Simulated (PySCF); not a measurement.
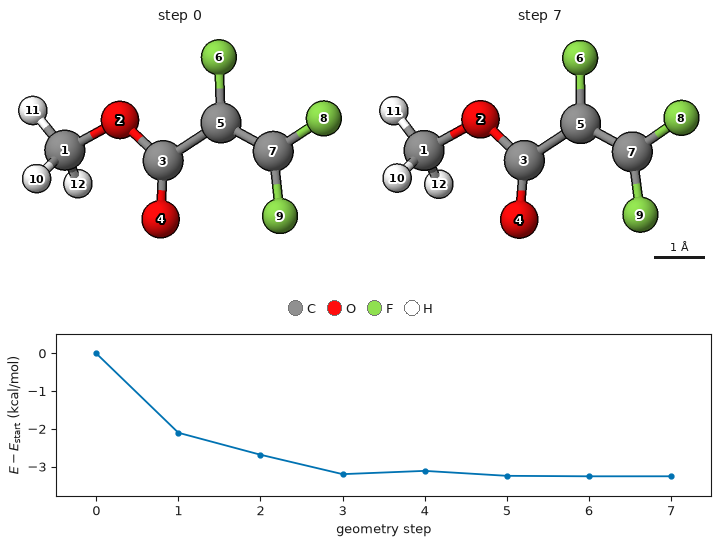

First and last geometry of a relaxation of C₄H₃F₃O₂, with the history of the run. Style: ball-and-stick. Shown at a tilt.

The start comes from GFN2-xTB. Its atoms were then displaced at random by about 0.01 Å.

Theory: PBE0-D3(BJ)/def2-TZVP geometry optimisation, gas phase (PySCF). 

Read the history and describe the run.

Answer. It converged. The atom that moves furthest after the best rigid fit is F8 (0.060 Å). By element the largest moves are F 0.060 Å, O 0.034 Å, C 0.032 Å, H 0.023 Å. Among the contacts that change: C3–C5 1.510 → 1.472 Å, C7–F9 1.329 → 1.295 Å, C1–O2 1.397 → 1.426 Å, C1–H10 1.117 → 1.091 Å. Bond angles that change, for instance: O2–C3–O4 128.4° → 125.2°, O4–C3–C5 121.1° → 124.2°, H10–C1–H11 108.1° → 110.7°. Over 7 geometry steps the energy falls by 3.25 kcal/mol.

The PBE0-D3(BJ)/def2-TZVP geometry optimisation behind this (12 atoms in its input) took 5.5 min of wall time on one thread of Arm Neoverse V2, with a peak memory of 1.7 GiB. The host was shared with other jobs.
